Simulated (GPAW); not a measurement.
# Band structure of LiBr with and without spin–orbit coupling

A single layer of LiBr with a hexagonal cell, flat; a = 4.156 Å in the plane. Bands by LDA in GPAW; spin–orbit coupling was added to the finished states, not iterated to self-consistency. Each panel has its zero at its own valence-band top.

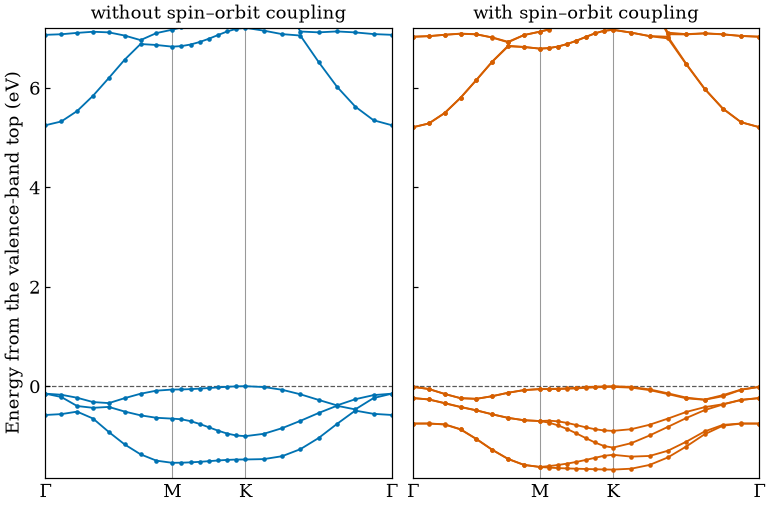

With spin–orbit coupling the gap on this path goes from 5.25 to 5.21 eV.

Unless a measurement is named, the values are calculated.

Wall times in the study that this comes from, which may hold more runs than are used here (GPAW, LDA, LiBr, 2 atoms, cutoff 600 eV), all on 4 MPI ranks of Arm Neoverse V1, shared host:

| run | k-mesh | wall time |
| --- | --- | --- |
| SCF | 9×9×1 | 5.7 s |
| bands | – | 8.3 s |

Each time is that of one step. Some steps read the files of earlier runs, which need not all be listed here.
